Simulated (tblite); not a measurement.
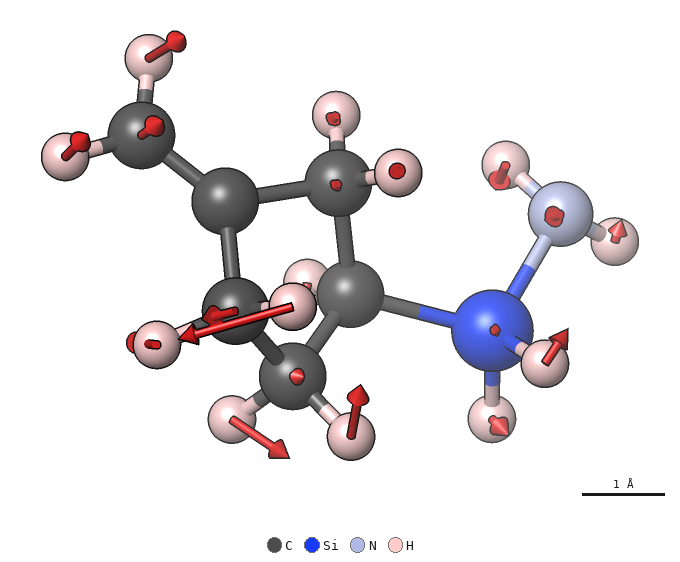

This is a relaxation of C6H13NSi. The starting structure is drawn; red arrows show the displacements, at their true length. The two geometries are superimposed by the best rigid fit.

The picture is a ball-and-stick view, seen at a tilt.

Method: GFN2-xTB geometry optimisation, gas phase (tblite 0.8.0). 

**Atoms of which element are displaced furthest, and by how much?**

Hydrogen: up to 1.51 Å, against 0.62 Å for carbon.

**What happened in the run?**

After 123 geometry steps the energy has fallen by 15.9 kcal/mol. The atom that moves furthest after the best rigid fit is an H atom (1.51 Å). Largest moves by element: H 1.51 Å, C 0.62 Å, N 0.38 Å, Si 0.13 Å. Near-neighbour distances that change, for instance: N–Si 1.809 → 1.723 Å, C–Si 1.837 → 1.897 Å, H–N 1.057 → 1.007 Å, C–C 1.497 → 1.529 Å. Among the angles between lasting bonds that change: Si–N–H 108.4° → 118.6°, Si–N–H 110.7° → 119.3°, C–C–C 97.3° → 104.7°. Groups turn about C–C by about 60°, C–C by about 60°, C–C by about 35°.

Timing: the GFN2-xTB geometry optimisation behind this (21 atoms in its input) took 0.6 s of wall time on one thread of AMD EPYC 9R45, with a peak memory of 0.18 GiB. The host was shared with other jobs.
